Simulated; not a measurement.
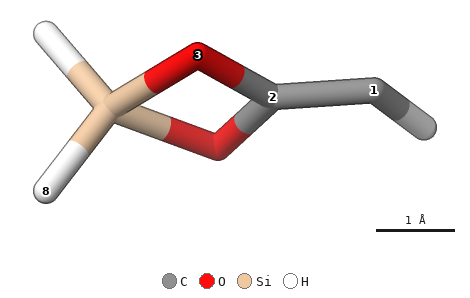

The input geometry (stick view, seen at a tilt; atoms are numbered from 1 in the order of the input).

# Geometry relaxation of C₂H₃O₂Si

The run: geometry relaxation of C₂H₃O₂Si, multiplicity 2. Method and program: r2SCAN/def2-SVP, UKS.

Figures and captions count atoms from 1; the log counts them from 0 in places.

### Input
```yaml
crystal:
  periodic: [false, false, false]
  atoms:
    - {symbol: C, position_ang: [0.527300, 1.358500, -1.129600]}
    - {symbol: C, position_ang: [0.157300, 0.383100, -0.322900]}
    - {symbol: O, position_ang: [-0.585200, 0.473600, 0.838200]}
    - {symbol: Si, position_ang: [-0.440000, -1.190500, 0.978300]}
    - {symbol: O, position_ang: [0.421700, -0.967300, -0.442100]}
    - {symbol: H, position_ang: [1.111300, 1.132600, -2.008400]}
    - {symbol: H, position_ang: [-1.701100, -1.949600, 0.840800]}
    - {symbol: H, position_ang: [0.354100, -1.661500, 2.132900]}
basis:
  gaussian:
    orbitals: def2-SVP
total_charge: 0
magnetization:
  spin_polarized: true
  initial_magnetization: 1
hamiltonian:
  xc: {name: r2SCAN}
relax: {}
```

Hardware: 1 thread of Intel Xeon @ 2.50GHz (Skylake/Cascade Lake), 12 GiB of memory available, shared host.

Launch command:
```bash
dft run molecule.yaml --threads 1 --pin off --max-ram 3480MiB --events-out events.jsonl --progress --plain --runs-dir runs
```

### The program's output
```
The last accepted step is kept in runs//last_step.txt (removed where the run ends without a failure and the disk answers)
Functional definition: r2SCAN
  name "r2SCAN"
  parameter k0 = 0.174
  parameter k1 = 0.065
  parameter a1 = 4.9479
  exchange = r2scan_x(k0 = k0, k1 = k1, a1 = a1)
  correlation = r2scan_c
972 factors; their error is unknown
mean field evaluation 1: about -14075.4731 eV, gradient 3.7e1 eV
mean field evaluation 2: about -14069.1535 eV, gradient 5.5e1 eV
mean field evaluation 4: about -14080.9532 eV, gradient 2.8e0 eV
mean field evaluation 8: about -14080.9986 eV, gradient 1.4e-1 eV
mean field evaluation 16: about -14080.9374 eV, gradient 2.1e-3 eV
mean field -14080.93744100 eV, -517.4649065546 hartree, gradient 3.0e-5 eV, S^2 0.766071; 2 other end points of the search recorded, 0 dependent functions left out
the calculation of the forces begins
reference -14080.93745061 eV, -517.4649069078 hartree; 23, 22 occupied and 66, 67 virtual orbitals, 972 factors
relax step   1: F+E_penalty+E_count = -14080.93744100 eV  Δ(F+E_penalty+E_count) = +0.000e0 eV  max|allowed force component| = 8.688e-1 eV/Å  Δτ_max = 0.0000 Å  (57 SCF iters, accepted)
these checks for a lower state are left out or cut short: starts, cluster_reference, orbital_swaps, neighbouring_geometries, increment
972 factors; their error is unknown
mean field evaluation 32: about -14081.0285 eV, gradient 9.2e-5 eV
mean field -14081.02845221 eV, -517.4682511547 hartree, gradient 2.5e-5 eV, S^2 0.765750; 0 other end points of the search recorded, 0 dependent functions left out
the calculation of the forces begins
reference -14081.02846186 eV, -517.4682515093 hartree; 23, 22 occupied and 66, 67 virtual orbitals, 972 factors
relax step   2: F+E_penalty+E_count = -14081.02845221 eV  Δ(F+E_penalty+E_count) = -9.101e-2 eV  max|allowed force component| = 8.085e-1 eV/Å  Δτ_max = 0.0806 Å  (42 SCF iters, accepted)
these checks for a lower state are left out or cut short: starts, cluster_reference, orbital_swaps, neighbouring_geometries, increment
972 factors; their error is unknown
mean field -14081.09120680 eV, -517.4705573436 hartree, gradient 1.7e-5 eV, S^2 0.764256; 0 other end points of the search recorded, 0 dependent functions left out
the calculation of the forces begins
reference -14081.09121649 eV, -517.4705576996 hartree; 23, 22 occupied and 66, 67 virtual orbitals, 972 factors
relax step   3: F+E_penalty+E_count = -14081.09120680 eV  Δ(F+E_penalty+E_count) = -6.275e-2 eV  max|allowed force component| = 5.115e-1 eV/Å  Δτ_max = 0.1464 Å  (40 SCF iters, accepted)
these checks for a lower state are left out or cut short: starts, cluster_reference, orbital_swaps, neighbouring_geometries, increment
972 factors; their error is unknown
mean field -14081.04991697 eV, -517.4690399703 hartree, gradient 1.4e-5 eV, S^2 0.763361; 0 other end points of the search recorded, 0 dependent functions left out
the calculation of the forces begins
reference -14081.04992660 eV, -517.4690403242 hartree; 23, 22 occupied and 66, 67 virtual orbitals, 972 factors
relax step   4: F+E_penalty+E_count = -14081.04991697 eV  Δ(F+E_penalty+E_count) = +4.129e-2 eV  max|allowed force component| = 1.301e0 eV/Å  Δτ_max = 0.1135 Å  (40 SCF iters, rejected (line search))
these checks for a lower state are left out or cut short: starts, cluster_reference, orbital_swaps, neighbouring_geometries, increment
972 factors; their error is unknown
mean field -14081.10238523 eV, -517.4709681433 hartree, gradient 2.3e-5 eV, S^2 0.763553; 0 other end points of the search recorded, 0 dependent functions left out
the calculation of the forces begins
reference -14081.10239489 eV, -517.4709684983 hartree; 23, 22 occupied and 66, 67 virtual orbitals, 972 factors
relax step   5: F+E_penalty+E_count = -14081.10238523 eV  Δ(F+E_penalty+E_count) = -1.118e-2 eV  max|allowed force component| = 5.752e-2 eV/Å  Δτ_max = 0.0553 Å  (39 SCF iters, accepted)
these checks for a lower state are left out or cut short: starts, cluster_reference, orbital_swaps, neighbouring_geometries, increment
972 factors; their error is unknown
mean field -14081.10271583 eV, -517.4709802926 hartree, gradient 2.0e-5 eV, S^2 0.763409; 0 other end points of the search recorded, 0 dependent functions left out
the calculation of the forces begins
reference -14081.10272549 eV, -517.4709806476 hartree; 23, 22 occupied and 66, 67 virtual orbitals, 972 factors
relax step   6: F+E_penalty+E_count = -14081.10271583 eV  Δ(F+E_penalty+E_count) = -3.306e-4 eV  max|allowed force component| = 2.940e-2 eV/Å  Δτ_max = 0.0111 Å  (41 SCF iters, accepted)
these checks for a lower state are left out or cut short: starts, cluster_reference, orbital_swaps, neighbouring_geometries, increment
972 factors; their error is unknown
mean field evaluation 64: about -14081.1622 eV, gradient 1.3e-1 eV
mean field -14081.10273270 eV, -517.4709809126 hartree, gradient 1.4e-5 eV, S^2 0.763385; 0 other end points of the search recorded, 0 dependent functions left out
the calculation of the forces begins
reference -14081.10274236 eV, -517.4709812676 hartree; 23, 22 occupied and 66, 67 virtual orbitals, 972 factors
relax step   7: F+E_penalty+E_count = -14081.10273270 eV  Δ(F+E_penalty+E_count) = -1.687e-5 eV  max|allowed force component| = 1.449e-3 eV/Å  Δτ_max = 0.0012 Å  (32 SCF iters, accepted)
972 factors; their error is unknown
mean field evaluation 96: about -14080.8987 eV, gradient 2.2e0 eV
```

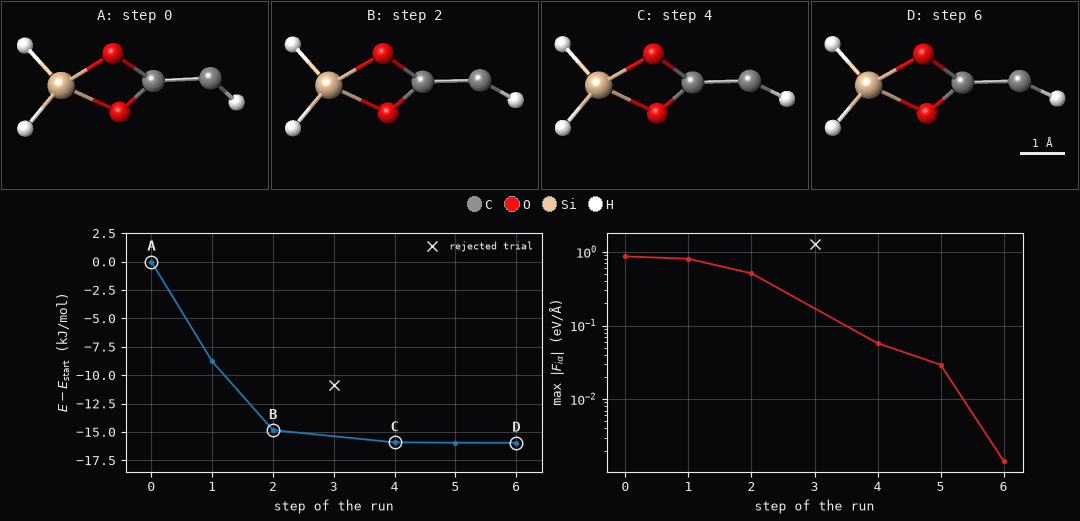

Frames of the relaxation (ball-and-stick view, seen at a tilt) above the curves, on which the letters mark them (the first geometry is step 0 here and step 1 in the log).

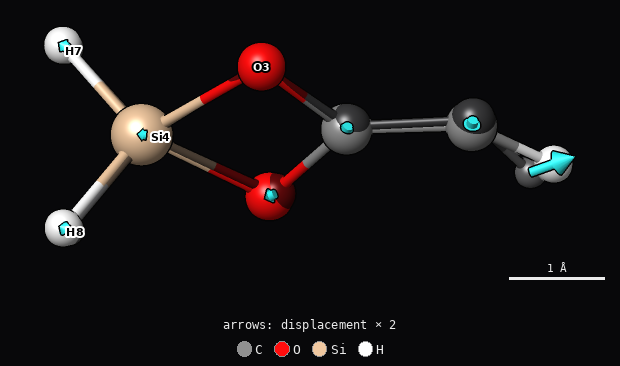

Start (faint) and end (solid) with the displacements as teal arrows, magnified 2 times (ball-and-stick view, seen at a tilt). The two geometries are laid on each other by the best rigid fit. H6 moves most after the best rigid fit: 0.28 Å. By element the largest moves are H 0.28 Å, C 0.11 Å, O 0.08 Å, Si 0.06 Å. Among the contacts that change: O3–Si4 1.676 → 1.706 Å, C2–O5 1.381 → 1.395 Å, C2–O3 1.381 → 1.386 Å, Si4–H7 1.478 → 1.482 Å. Among the angles that change: C2–C1–H6 119.7° → 140.7°. Over 6 geometry steps the energy falls by 15.9 kJ/mol. Largest force component: 0.87 eV/Å at the start, 0.0014 eV/Å at the end. The line search rejected the trial step at point 3 (counted from 0) and went back. (Atoms are counted from 1 in the order of the input.)

```
mean field -14081.10273270 eV, -517.4709809126 hartree, gradient 1.4e-5 eV, S^2 0.763385; 3 other end points of the search recorded, 0 dependent functions left out
the calculation of the forces begins
reference -14081.10274236 eV, -517.4709812676 hartree; 23, 22 occupied and 66, 67 virtual orbitals, 972 factors
Total energy: -14081.10274236 eV, -517.4709812676 hartree
Atom 0 at     0.568016     1.271651    -1.174763 Å, force     0.000483    -0.000121    -0.000735 eV/Å
Atom 1 at     0.177924     0.327001    -0.343405 Å, force     0.000543     0.001240    -0.001449 eV/Å
Atom 2 at    -0.570171     0.468296     0.815189 Å, force    -0.000292     0.000099     0.000829 eV/Å
Atom 3 at    -0.462047    -1.221695     1.020337 Å, force    -0.000198    -0.000424    -0.000216 eV/Å
Atom 4 at     0.422937    -1.044252    -0.427265 Å, force    -0.000063    -0.000019     0.000448 eV/Å
Atom 5 at     1.127016     1.402011    -2.093197 Å, force    -0.000176     0.000177     0.000268 eV/Å
Atom 6 at    -1.743176    -1.957073     0.895187 Å, force    -0.000422    -0.000562     0.000303 eV/Å
Atom 7 at     0.324902    -1.667040     2.195119 Å, force     0.000123    -0.000391     0.000552 eV/Å
Dipole moment:    -0.092124    -0.410926     0.238307 e Å
```

### Trajectory as extended XYZ (Å, eV, eV/Å), 7 frames, from step=1 to step=7
```
8
Properties=species:S:1:pos:R:3:forces:R:3 step=1 energy=-14080.93744
C     0.5273    1.3585   -1.1296    0.2794  -0.8385  -0.2569
C     0.1573    0.3831   -0.3229   -0.4863   0.6301   0.6322
O    -0.5852    0.4736    0.8382   -0.2044   0.6735   0.1751
Si   -0.4400   -1.1905    0.9783   -0.4120  -0.8545   0.8466
O     0.4217   -0.9673   -0.4421    0.5721  -0.1855  -0.8688
H     1.1113    1.1326   -2.0084    0.2649   0.6638  -0.5696
H    -1.7011   -1.9496    0.8408   -0.0737  -0.0539  -0.0213
H     0.3541   -1.6615    2.1329    0.0600  -0.0351   0.0626
8
Properties=species:S:1:pos:R:3:forces:R:3 step=2 energy=-14081.02845
C     0.5389    1.3410   -1.1441    0.2597  -0.8085  -0.2324
C     0.1568    0.3759   -0.3206   -0.2049   0.5741   0.1978
O    -0.5883    0.4746    0.8429   -0.0574   0.4499  -0.0092
Si   -0.4486   -1.1996    0.9940   -0.2299  -0.5903   0.4976
O     0.4204   -0.9799   -0.4373    0.3089  -0.1138  -0.4662
H     1.1291    1.1985   -2.0513   -0.0666   0.4868  -0.0028
H    -1.7126   -1.9604    0.8536   -0.0199  -0.0012  -0.0018
H     0.3497   -1.6712    2.1501    0.0101   0.0030   0.0170
8
Properties=species:S:1:pos:R:3:forces:R:3 step=3 energy=-14081.09121
C     0.5585    1.2962   -1.1653    0.2753  -0.1848  -0.3963
C     0.1656    0.3501   -0.3289    0.0384   0.1491  -0.0960
O    -0.5815    0.4730    0.8322    0.0544  -0.0516  -0.0741
Si   -0.4591   -1.2213    1.0156    0.0319   0.0477  -0.0624
O     0.4234   -1.0164   -0.4342   -0.0771  -0.0425   0.1329
H     1.1404    1.3362   -2.0998   -0.3310   0.0676   0.5115
H    -1.7362   -1.9646    0.8831    0.0192   0.0094   0.0018
H     0.3342   -1.6743    2.1845   -0.0112   0.0052  -0.0174
8
Properties=species:S:1:pos:R:3:forces:R:3 step=4 energy=-14081.04992 accepted=F
C     0.5639    1.2824   -1.1690   -0.4950  -0.6006   0.9103
C     0.1987    0.2998   -0.3733   -0.1947  -0.1545   0.3850
O    -0.5491    0.4669    0.7818   -0.1245  -0.1228   0.2106
Si   -0.4639   -1.2159    1.0222   -0.0091  -0.0615   0.0292
O     0.4274   -1.0892   -0.4251    0.0650   0.5994  -0.2500
H     1.0999    1.4327   -2.0560    0.7713   0.3181  -1.3007
H    -1.7505   -1.9442    0.9031    0.0032   0.0121   0.0143
H     0.3190   -1.6536    2.2034   -0.0162   0.0098   0.0013
8
Properties=species:S:1:pos:R:3:forces:R:3 step=5 energy=-14081.10239
C     0.5661    1.2776   -1.1725    0.0395  -0.0551  -0.0499
C     0.1765    0.3310   -0.3417   -0.0050  -0.0022   0.0000
O    -0.5717    0.4693    0.8169    0.0023  -0.0087   0.0034
Si   -0.4619   -1.2214    1.0201    0.0135   0.0128  -0.0282
O     0.4228   -1.0408   -0.4282   -0.0095   0.0340   0.0119
H     1.1288    1.3899   -2.0936   -0.0375   0.0155   0.0575
H    -1.7420   -1.9585    0.8929    0.0004   0.0020   0.0041
H     0.3268   -1.6682    2.1932   -0.0037   0.0017   0.0011
8
Properties=species:S:1:pos:R:3:forces:R:3 step=6 energy=-14081.10272
C     0.5678    1.2718   -1.1744   -0.0002  -0.0074   0.0021
C     0.1777    0.3269   -0.3430    0.0046   0.0294  -0.0150
O    -0.5705    0.4687    0.8155    0.0060  -0.0156  -0.0054
Si   -0.4618   -1.2215    1.0199   -0.0078  -0.0053   0.0133
O     0.4231   -1.0440   -0.4276   -0.0029  -0.0023   0.0056
H     1.1270    1.4009   -2.0930   -0.0009   0.0013   0.0012
H    -1.7430   -1.9570    0.8949    0.0011   0.0000  -0.0006
H     0.3250   -1.6669    2.1948    0.0002  -0.0001  -0.0012
8
Properties=species:S:1:pos:R:3:forces:R:3 step=7 energy=-14081.10273
C     0.5680    1.2717   -1.1748    0.0005  -0.0001  -0.0007
C     0.1779    0.3270   -0.3434    0.0005   0.0012  -0.0014
O    -0.5702    0.4683    0.8152   -0.0003   0.0001   0.0008
Si   -0.4620   -1.2217    1.0203   -0.0002  -0.0004  -0.0002
O     0.4229   -1.0443   -0.4273   -0.0001   0.0000   0.0004
H     1.1270    1.4020   -2.0932   -0.0002   0.0002   0.0003
H    -1.7432   -1.9571    0.8952   -0.0004  -0.0006   0.0003
H     0.3249   -1.6670    2.1951    0.0001  -0.0004   0.0006
```

### Key numbers

- outcome: converged
- total energy: −517.470981 hartree
- basis functions: 89
- largest force: 0.002 eV/Å
- ⟨S²⟩: 0.763
- SCF solution under orbital rotations: stable
- dipole moment: 2.32 D
- wall time: 62 s
- peak memory: 0.21 GiB
